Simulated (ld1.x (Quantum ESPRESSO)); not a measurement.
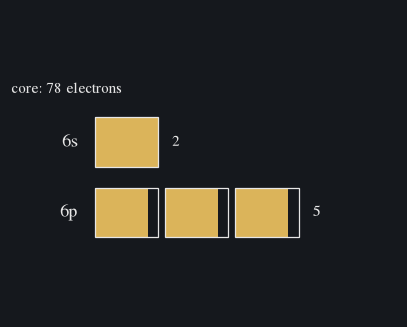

The valence shells of the reference configuration: a box for each of the 2l + 1 orbitals, shaded by the share of the shell that is filled, with the electron count at the right.

Pseudopotential generation for At (part 1 of 2)

Astatine (At, Z = 85), core [Xe] 4f14 5d10, reference valence 6s2 6p5, valence charge 7. Computed at this level: TM potential, PBEsol, scalar-relativistic, made with ld1.x (Quantum ESPRESSO) 7.5.

### Input file
```
 &input
   title='At', zed=85., rel=1, dft='PBESOL', iswitch=3,
   config='[Xe] 4f14 5d10 6s2 6p5 6d-2',
   nld=3, rlderiv=2.30, eminld=-3.0, emaxld=5.0, deld=0.02
 /
 &inputp
   pseudotype=2, tm=.true., lloc=-1, rcloc=2.05,
   nlcc=.true., new_core_ps=.true.,
   file_pseudopw='At.UPF', file_wfcaegen='ae.wfc', file_wfcncgen='nc.wfc', file_beta='beta', file_chi='chi'
 /
3
6S  1  0   2.00   0.00  1.75  1.75  0.0
6P  2  1   5.00   0.00  2.10  2.10  0.0
6D  3  2  -2.00   0.20  2.10  2.10  0.0
 &test
   configts(1)='6s2 6p5'
 /
```

### Input of the test run
```
 &input
   title='At', zed=85., rel=1, dft='PBESOL', iswitch=2,
   config='[Xe] 4f14 5d10 6s2 6p5 6d-2'
 /
 &test
   file_pseudo='At.UPF', nconf=8,
   configts(1)='6s2 6p5',
   configts(2)='6s2 6p4',
   configts(3)='6s2 6p3',
   configts(4)='6s2 6p2',
   configts(5)='6s2 6p5.3',
   configts(6)='6s1 6p5',
   configts(7)='6s2 6p1',
   configts(8)='6s1 6p6'
 /
```

Launched with:
```bash
ld1.x < At.in > At.out
```

### The program's output
```
     Program LD1 v.7.5
     --------------------------- All-electron run ----------------------------

     At
     scalar relativistic calculation

     atomic number is 85.00
     dft =PBESOL   lsd =0 sic =0 latt =0  beta=0.20 tr2=1.0E-14
     Exchange-correlation= PBESOL
                           (   1   4  10   8   0   0   0)
     mesh =1285 r(mesh) = 100.21809 a.u. xmin = -7.00 dx = 0.01250
     1 Ry =  13.60569312 eV, c = 137.03599908

     n l     nl                  e(Ry)          e(Ha)          e(eV)
     1 0     1S 1( 2.00)     -7049.4427     -3524.7214    -95912.5543
     2 0     2S 1( 2.00)     -1278.0013      -639.0006    -17388.0934
     2 1     2P 1( 6.00)     -1086.6830      -543.3415    -14785.0760
     3 0     3S 1( 2.00)      -311.8023      -155.9012     -4242.2871
     3 1     3P 1( 6.00)      -257.5486      -128.7743     -3504.1267
     4 0     4S 1( 2.00)       -73.4093       -36.7046      -998.7842
     4 1     4P 1( 6.00)       -55.6473       -27.8237      -757.1203
     3 2     3D 1(10.00)      -204.8245      -102.4123     -2786.7799
     5 0     5S 1( 2.00)       -13.7091        -6.8546      -186.5224
     5 1     5P 1( 6.00)        -8.5830        -4.2915      -116.7780
     4 2     4D 1(10.00)       -35.9031       -17.9515      -488.4862
     4 3     4F 1(14.00)       -14.2974        -7.1487      -194.5256
     5 2     5D 1(10.00)        -2.9104        -1.4552       -39.5984
     6 0     6S 1( 2.00)        -1.4284        -0.7142       -19.4349
     6 1     6P 1( 5.00)        -0.4919        -0.2459        -6.6926

     final scf error:  9.3E-16 reached in  26 iterations

     Etot =  -45723.986014 Ry,  -22861.993007 Ha, -622106.522073 eV

     Ekin =   52269.747778 Ry,   26134.873889 Ha,  711166.147889 eV
     Encl = -114619.253969 Ry,  -57309.626984 Ha,-1559474.395487 eV
     Eh   =   17435.968351 Ry,    8717.984175 Ha,  237228.434682 eV
     Exc  =    -810.448175 Ry,    -405.224087 Ha,  -11026.709157 eV

     normalization and overlap integrals

     s(1S/1S) =  1.000000  <r> =   0.0153  <r2> =    0.0003  r(max) =   0.0093
     s(2S/2S) =  1.000000  <r> =   0.0643  <r2> =    0.0049  r(max) =   0.0541
     s(2P/2P) =  1.000000  <r> =   0.0588  <r2> =    0.0042  r(max) =   0.0454
     s(3S/3S) =  1.000000  <r> =   0.1659  <r2> =    0.0315  r(max) =   0.1526
     s(3P/3P) =  1.000000  <r> =   0.1685  <r2> =    0.0330  r(max) =   0.1545
     s(4S/4S) =  1.000000  <r> =   0.3633  <r2> =    0.1489  r(max) =   0.3438
     s(4P/4P) =  1.000000  <r> =   0.3886  <r2> =    0.1714  r(max) =   0.3614
     s(3D/3D) =  1.000000  <r> =   0.1528  <r2> =    0.0273  r(max) =   0.1249
     s(5S/5S) =  1.000000  <r> =   0.7883  <r2> =    0.6953  r(max) =   0.7370
     s(5P/5P) =  1.000000  <r> =   0.8950  <r2> =    0.9012  r(max) =   0.8145
     s(4D/4D) =  1.000000  <r> =   0.4065  <r2> =    0.1905  r(max) =   0.3706
     s(4F/4F) =  1.000000  <r> =   0.4178  <r2> =    0.2072  r(max) =   0.3270
     s(5D/5D) =  1.000000  <r> =   1.1231  <r2> =    1.4490  r(max) =   0.9703
     s(6S/6S) =  1.000000  <r> =   1.9516  <r2> =    4.2950  r(max) =   1.7029
     s(6P/6P) =  1.000000  <r> =   2.6279  <r2> =    7.9396  r(max) =   2.1594

     ------------------------ End of All-electron run ------------------------

     --------------------- Generating NC pseudopotential ---------------------

      Generating local potential from pseudized AE potential:
      Matching radius rcloc =   2.0500

      Local pseudo, rcloc= 2.029 Estimated cut-off energy=     6.13 Ry

      Computing core charge for nlcc:

       r > 1.56 : true rho core
      Core charge pseudized with two Bessel functions
      Integrated core pseudo-charge :  19.72

      Wfc   6S  rcut= 1.746  Using Troullier-Martins method

      Wfc   6P  rcut= 2.080  Using Troullier-Martins method

      Wfc   6D  rcut= 2.080  Using Troullier-Martins method

     ------------------- End of pseudopotential generation -------------------

     --------------------------- All-electron run ----------------------------

     At
     scalar relativistic calculation

     atomic number is 85.00
     dft =PBESOL   lsd =0 sic =0 latt =0  beta=0.20 tr2=1.0E-14
     Exchange-correlation= PBESOL
                           (   1   4  10   8   0   0   0)
     mesh =1285 r(mesh) = 100.21809 a.u. xmin = -7.00 dx = 0.01250
     1 Ry =  13.60569312 eV, c = 137.03599908

     n l     nl                  e(Ry)          e(Ha)          e(eV)
     1 0     1S 1( 2.00)     -7049.4427     -3524.7214    -95912.5543
     2 0     2S 1( 2.00)     -1278.0013      -639.0006    -17388.0934
     2 1     2P 1( 6.00)     -1086.6830      -543.3415    -14785.0760
     3 0     3S 1( 2.00)      -311.8023      -155.9012     -4242.2871
     3 1     3P 1( 6.00)      -257.5486      -128.7743     -3504.1267
     4 0     4S 1( 2.00)       -73.4093       -36.7046      -998.7842
     4 1     4P 1( 6.00)       -55.6473       -27.8237      -757.1203
     3 2     3D 1(10.00)      -204.8245      -102.4123     -2786.7799
     5 0     5S 1( 2.00)       -13.7091        -6.8546      -186.5224
     5 1     5P 1( 6.00)        -8.5830        -4.2915      -116.7780
     4 2     4D 1(10.00)       -35.9031       -17.9515      -488.4862
     4 3     4F 1(14.00)       -14.2974        -7.1487      -194.5256
     5 2     5D 1(10.00)        -2.9104        -1.4552       -39.5984
     6 0     6S 1( 2.00)        -1.4284        -0.7142       -19.4349
     6 1     6P 1( 5.00)        -0.4919        -0.2459        -6.6926

     final scf error:  9.3E-16 reached in  26 iterations

     Etot =  -45723.986014 Ry,  -22861.993007 Ha, -622106.522073 eV

     Ekin =   52269.747778 Ry,   26134.873889 Ha,  711166.147889 eV
     Encl = -114619.253969 Ry,  -57309.626984 Ha,-1559474.395487 eV
     Eh   =   17435.968351 Ry,    8717.984175 Ha,  237228.434682 eV
     Exc  =    -810.448175 Ry,    -405.224087 Ha,  -11026.709157 eV

     normalization and overlap integrals

     s(1S/1S) =  1.000000  <r> =   0.0153  <r2> =    0.0003  r(max) =   0.0093
     s(2S/2S) =  1.000000  <r> =   0.0643  <r2> =    0.0049  r(max) =   0.0541
     s(2P/2P) =  1.000000  <r> =   0.0588  <r2> =    0.0042  r(max) =   0.0454
     s(3S/3S) =  1.000000  <r> =   0.1659  <r2> =    0.0315  r(max) =   0.1526
     s(3P/3P) =  1.000000  <r> =   0.1685  <r2> =    0.0330  r(max) =   0.1545
     s(4S/4S) =  1.000000  <r> =   0.3633  <r2> =    0.1489  r(max) =   0.3438
     s(4P/4P) =  1.000000  <r> =   0.3886  <r2> =    0.1714  r(max) =   0.3614
     s(3D/3D) =  1.000000  <r> =   0.1528  <r2> =    0.0273  r(max) =   0.1249
     s(5S/5S) =  1.000000  <r> =   0.7883  <r2> =    0.6953  r(max) =   0.7370
     s(5P/5P) =  1.000000  <r> =   0.8950  <r2> =    0.9012  r(max) =   0.8145
     s(4D/4D) =  1.000000  <r> =   0.4065  <r2> =    0.1905  r(max) =   0.3706
     s(4F/4F) =  1.000000  <r> =   0.4178  <r2> =    0.2072  r(max) =   0.3270
     s(5D/5D) =  1.000000  <r> =   1.1231  <r2> =    1.4490  r(max) =   0.9703
     s(6S/6S) =  1.000000  <r> =   1.9516  <r2> =    4.2950  r(max) =   1.7029
     s(6P/6P) =  1.000000  <r> =   2.6279  <r2> =    7.9396  r(max) =   2.1594

     ------------------------ End of All-electron run ------------------------

     Computing logarithmic derivative in   2.31317
     Computing logarithmic derivative in   2.31317
     Computing the partial wave expansion
     R is outside the sphere for l=    0 j= 0.00
     R is outside the sphere for l=    1 j= 0.00
     R is outside the sphere for l=    2 j= 0.00

     ---------------------- Testing the pseudopotential ----------------------

     At
     scalar relativistic calculation

     atomic number is 85.00   valence charge is  7.00
     dft =PBESOL   lsd =0 sic =0 latt =0  beta=0.20 tr2=1.0E-14
     mesh =1285 r(mesh) = 100.21809 xmin = -7.00 dx = 0.01250

     n l     nl             e AE (Ry)        e PS (Ry)    De AE-PS (Ry)
     1 0     6S   1( 2.00)       -1.42844       -1.42845        0.00001
     2 1     6P   1( 5.00)       -0.49190       -0.49190        0.00000

     eps = 7.8E-15  iter =  4

     Etot =  -45723.986014 Ry,  -22861.993007 Ha, -622106.522073 eV
     Etotps =   -60.263708 Ry,     -30.131854 Ha,    -819.929518 eV

     Ekin =       5.861011 Ry,       2.930506 Ha,      79.743122 eV
     Encl =     -45.434667 Ry,     -22.717333 Ha,    -618.170132 eV
     Ehrt =      18.140744 Ry,       9.070372 Ha,     246.817392 eV
     Ecxc =     -43.361281 Ry,     -21.680640 Ha,    -589.960277 eV
     (Ecc =     -37.700549 Ry,     -18.850275 Ha,    -512.942104 eV)
     Epseu=       4.530484 Ry,       2.265242 Ha,      61.640377 eV

     ---------------------- End of pseudopotential test ----------------------
```

### Output of the test run (extracts)
```
     ---------------------- Testing the pseudopotential ----------------------

     At
     scalar relativistic calculation

     atomic number is 85.00   valence charge is  7.00
     dft =PBESOL   lsd =0 sic =0 latt =0  beta=0.20 tr2=1.0E-14
     mesh =1285 r(mesh) = 100.21809 xmin = -7.00 dx = 0.01250

     n l     nl             e AE (Ry)        e PS (Ry)    De AE-PS (Ry)
     1 0     6S   1( 2.00)       -1.42844       -1.42845        0.00001
     2 1     6P   1( 5.00)       -0.49190       -0.49190        0.00000

     eps = 5.8E-15  iter =  4

     Etot =  -45723.986014 Ry,  -22861.993007 Ha, -622106.522073 eV
     Etotps =   -60.263709 Ry,     -30.131854 Ha,    -819.929525 eV

     Ekin =       5.861010 Ry,       2.930505 Ha,      79.743106 eV
     Encl =     -45.434665 Ry,     -22.717333 Ha,    -618.170110 eV
     Ehrt =      18.140743 Ry,       9.070371 Ha,     246.817380 eV
     Ecxc =     -43.361280 Ry,     -21.680640 Ha,    -589.960272 eV
     (Ecc =     -37.700549 Ry,     -18.850275 Ha,    -512.942104 eV)
     Epseu=       4.530484 Ry,       2.265242 Ha,      61.640371 eV

     ---------------------- End of pseudopotential test ----------------------

     ---------------------- Testing the pseudopotential ----------------------

     At
     scalar relativistic calculation

     atomic number is 85.00   valence charge is  7.00
     dft =PBESOL   lsd =0 sic =0 latt =0  beta=0.20 tr2=1.0E-14
     mesh =1285 r(mesh) = 100.21809 xmin = -7.00 dx = 0.01250

     n l     nl             e AE (Ry)        e PS (Ry)    De AE-PS (Ry)
     1 0     6S   1( 2.00)       -2.05400       -2.05385       -0.00015
     2 1     6P   1( 4.00)       -1.06659       -1.06656       -0.00003

     eps = 3.9E-15  iter =  7

     Etot =  -45723.212856 Ry,  -22861.606428 Ha, -622096.002716 eV
     Etotps =   -59.490227 Ry,     -29.745114 Ha,    -809.405774 eV
     dEtot_ae =       0.773159 Ry
     dEtot_ps =       0.773481 Ry,   Delta E=      -0.000323 Ry

     Ekin =       5.482614 Ry,       2.741307 Ha,      74.594759 eV
     Encl =     -40.806528 Ry,     -20.403264 Ha,    -555.201099 eV
     Ehrt =      14.149550 Ry,       7.074775 Ha,     192.514429 eV
     Ecxc =     -42.813796 Ry,     -21.406898 Ha,    -582.511364 eV
     (Ecc =     -37.700549 Ry,     -18.850275 Ha,    -512.942104 eV)
     Epseu=       4.497933 Ry,       2.248967 Ha,      61.197501 eV

     ---------------------- End of pseudopotential test ----------------------

     ---------------------- Testing the pseudopotential ----------------------

     At
     scalar relativistic calculation

     atomic number is 85.00   valence charge is  7.00
     dft =PBESOL   lsd =0 sic =0 latt =0  beta=0.20 tr2=1.0E-14
     mesh =1285 r(mesh) = 100.21809 xmin = -7.00 dx = 0.01250

     n l     nl             e AE (Ry)        e PS (Ry)    De AE-PS (Ry)
     1 0     6S   1( 2.00)       -2.74430       -2.74530        0.00100
     2 1     6P   1( 3.00)       -1.70040       -1.70138        0.00098

     eps = 7.2E-15  iter =  7

     Etot =  -45721.834306 Ry,  -22860.917153 Ha, -622077.246594 eV
     Etotps =   -58.110650 Ry,     -29.055325 Ha,    -790.635669 eV
     dEtot_ae =       2.151708 Ry
     dEtot_ps =       2.153059 Ry,   Delta E=      -0.001351 Ry

     Ekin =       4.890283 Ry,       2.445142 Ha,      66.535692 eV
     Encl =     -35.574248 Ry,     -17.787124 Ha,    -484.012301 eV
     Ehrt =      10.379041 Ry,       5.189520 Ha,     141.214044 eV
     Ecxc =     -42.187777 Ry,     -21.093889 Ha,    -573.993949 eV
     (Ecc =     -37.700549 Ry,     -18.850275 Ha,    -512.942104 eV)
     Epseu=       4.382051 Ry,       2.191026 Ha,      59.620846 eV

     ---------------------- End of pseudopotential test ----------------------

     ---------------------- Testing the pseudopotential ----------------------

     At
     scalar relativistic calculation

     atomic number is 85.00   valence charge is  7.00
     dft =PBESOL   lsd =0 sic =0 latt =0  beta=0.20 tr2=1.0E-14
     mesh =1285 r(mesh) = 100.21809 xmin = -7.00 dx = 0.01250

     n l     nl             e AE (Ry)        e PS (Ry)    De AE-PS (Ry)
     1 0     6S   1( 2.00)       -3.48403       -3.48886        0.00483
     2 1     6P   1( 2.00)       -2.37958       -2.38405        0.00447

     eps = 7.9E-16  iter =  9

     Etot =  -45719.798698 Ry,  -22859.899349 Ha, -622049.550731 eV
     Etotps =   -56.071554 Ry,     -28.035777 Ha,    -762.892354 eV
     dEtot_ae =       4.187316 Ry
     dEtot_ps =       4.192155 Ry,   Delta E=      -0.004838 Ry

     Ekin =       4.090673 Ry,       2.045337 Ha,      55.656448 eV
     Encl =     -29.835253 Ry,     -14.917626 Ha,    -405.929292 eV
     Ehrt =       7.020009 Ry,       3.510004 Ha,      95.512085 eV
     Ecxc =     -41.505453 Ry,     -20.752726 Ha,    -564.710455 eV
     (Ecc =     -37.700549 Ry,     -18.850275 Ha,    -512.942104 eV)
     Epseu=       4.158470 Ry,       2.079235 Ha,      56.578861 eV

     ---------------------- End of pseudopotential test ----------------------
```

(Continued in part 2.) Outcome of the run: generated, with a ghost state.

Run time: the run behind this took 1.3 s on one thread (processor not recorded).
